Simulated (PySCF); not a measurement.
# Excited-state calculation of C₂H₂N₂S

The run: excited-state calculation of C₂H₂N₂S (1,2,4-thiadiazole), SMILES c1ncsn1. Method and program: TDDFT CAM-B3LYP/def2-SVPD, vertical, gas phase, core orbitals frozen in the response (PySCF 2.14.0).

The geometry comes from this level: PBE0-D3(BJ)/def2-SVP.

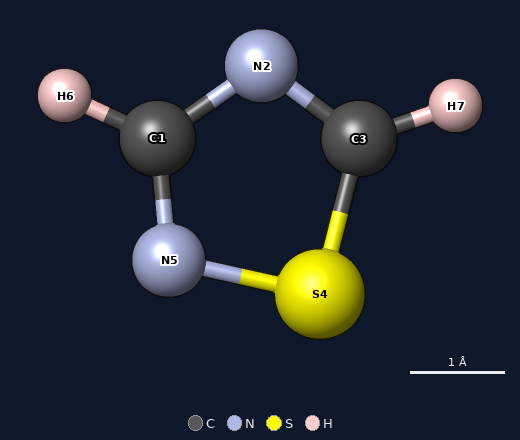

*The input geometry (ball-and-stick view, seen on its broad side; atoms are numbered from 1 in the order of the input).*

Bond lengths as drawn: C–H 1.09 Å, C–N 1.30 to 1.36 Å, C–S 1.72 Å and N–S 1.66 Å.

### Summary

| quantity | value |
| --- | --- |
| outcome | converged |
| total energy | −584.759874 hartree |
| HOMO | −9.57 eV |
| LUMO | −0.43 eV |
| dipole moment | 1.58 D |
| mean polarisability | 51.05 a.u. |
| lowest excitation | 5.31 eV |
| hardware | 1 CPU thread, shared host |
| wall time | 20 s |
| peak memory | 0.57 GiB |

### Input file
```
{"job": {"kind": "uv", "xc": "CAM-B3LYP", "basis": "def2-SVPD", "dynamic": true, "nstates": 6, "ntriplets": 0}, "charge": 0, "multiplicity": 1}
C     -0.924328     0.097741     0.622538
N      0.363699    -0.077549     1.029001
C      1.122415    -0.139249    -0.026982
S      0.225194     0.021812    -1.483565
N     -1.200670     0.174579    -0.654497
H     -1.729263     0.174546     1.358483
H      2.206349    -0.276982     0.000447
```

The first line tells a small driver script what to run in PySCF; the rest is the geometry in Å.

Command:
```bash
OMP_NUM_THREADS=1 python <driver script> task.json out
```

### Output
```
coarse grid: 7160 points
cycle   1  E = -584.6510240354  dE =  1.027e+00  |g| = 4.072e-01  |ddm| = 4.085e+00
cycle   2  E = -584.6348270695  dE =  1.620e-02  |g| = 5.313e-01  |ddm| = 1.360e+00
cycle   3  E = -584.6942395301  dE = -5.941e-02  |g| = 6.487e-02  |ddm| = 7.520e-01
cycle   4  E = -584.6950442446  dE = -8.047e-04  |g| = 3.581e-02  |ddm| = 1.102e-01
cycle   5  E = -584.6953521379  dE = -3.079e-04  |g| = 1.195e-02  |ddm| = 5.438e-02
cycle   6  E = -584.6953833927  dE = -3.125e-05  |g| = 4.274e-03  |ddm| = 2.105e-02
cycle   7  E = -584.6953882544  dE = -4.862e-06  |g| = 1.469e-03  |ddm| = 6.590e-03
final grid: 66896 points
cycle   8  E = -584.7598730804  dE = -1.343e-05  |g| = 1.963e-03  |ddm| = 3.804e-02
cycle   9  E = -584.7598730392  dE =  4.125e-08  |g| = 2.216e-03  |ddm| = 5.938e-03
cycle  10  E = -584.7598741068  dE = -1.068e-06  |g| = 3.173e-04  |ddm| = 2.381e-03
cycle  11  E = -584.7598741234  dE = -1.655e-08  |g| = 1.945e-04  |ddm| = 5.957e-04
cycle  12  E = -584.7598741327  dE = -9.346e-09  |g| = 5.292e-05  |ddm| = 3.197e-04
cycle  13  E = -584.7598741336  dE = -8.431e-10  |g| = 8.640e-06  |ddm| = 9.003e-05
```

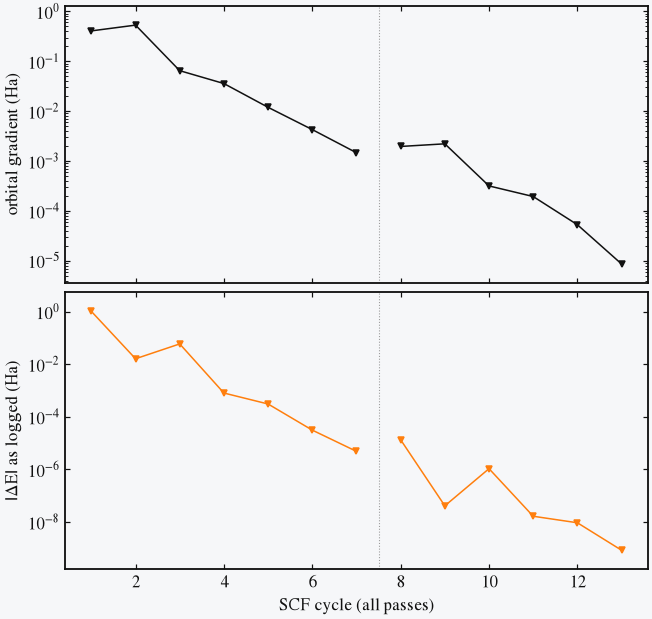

*Convergence of the self-consistent field: orbital gradient and size of the energy change against the SCF cycle. The dotted line marks the change from a coarse to the final integration grid.*

The first 7 cycles use a coarse grid, the final grid takes over at cycle 8, and the field converges after 13 cycles in all.

```
converged SCF energy = -584.7598741336

Static polarisability (au): isotropic 51.046, principal 34.498 55.208 63.431

Singlet excitations
state   eV       nm        f      main configurations
  1   5.3070    233.6   0.00123   H-1->L 0.98
  2   5.9634    207.9   0.09624   H->L 0.88
  3   6.1468    201.7   0.00192   H-3->L 0.82, H->L+1 0.11
  4   6.3509    195.2   0.00000   H->L+1 0.76, H-3->L 0.12
  5   6.6984    185.1   0.03665   H-2->L 0.87
  6   7.2825    170.2   0.01958   H-1->L+1 0.72, H-3->L+1 0.13
```

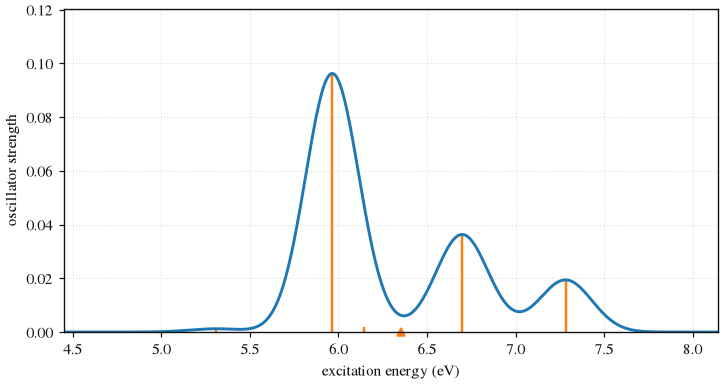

*Computed excitations as sticks (degenerate states added up, dark ones marked on the axis), with a Gaussian envelope of 0.35 eV full width at half maximum, scaled to the tallest.*

Of the 6 states the lowest lies at 5.31 eV (f = 0.001); the strongest line is at 5.96 eV, or 208 nm (f = 0.096).

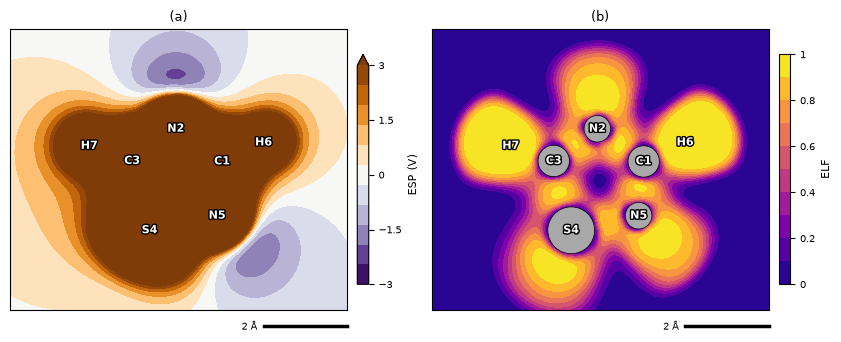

*(a) electrostatic potential; (b) ELF on the molecular plane. Grey discs, where drawn, cover atomic cores.*

The section cuts through C, N, S and H sites. C–N (1.30 Å): the ELF peaks at about 0.90 between the atoms; a multiple bond by its length, whose ELF region spreads away from the axis. S–N (1.66 Å): the ELF peaks at about 0.90 between the atoms, which marks a shared electron pair. C–N (1.36 Å): the ELF peaks at about 0.95 between the atoms, which marks a shared electron pair.

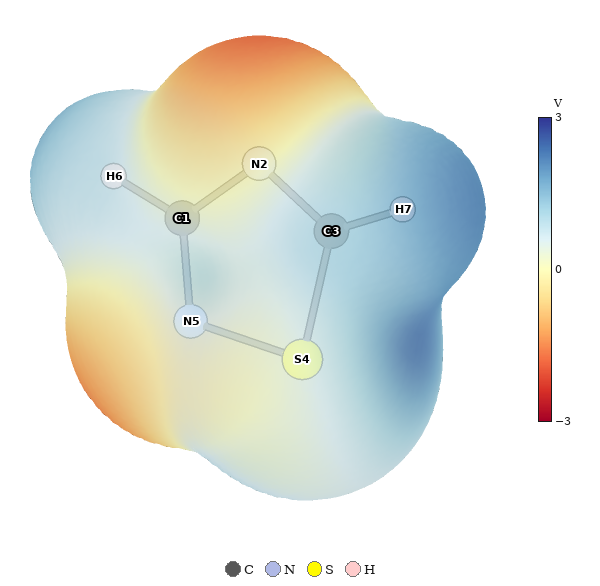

*The electrostatic potential painted on the density surface at 0.004 e/bohr³, seen at a tilt; the colour scale runs from red (negative) to blue (positive).*

Its dipole moment is 1.58 D.

Hardware: one thread of Arm Neoverse N1. The machine was shared with other jobs.
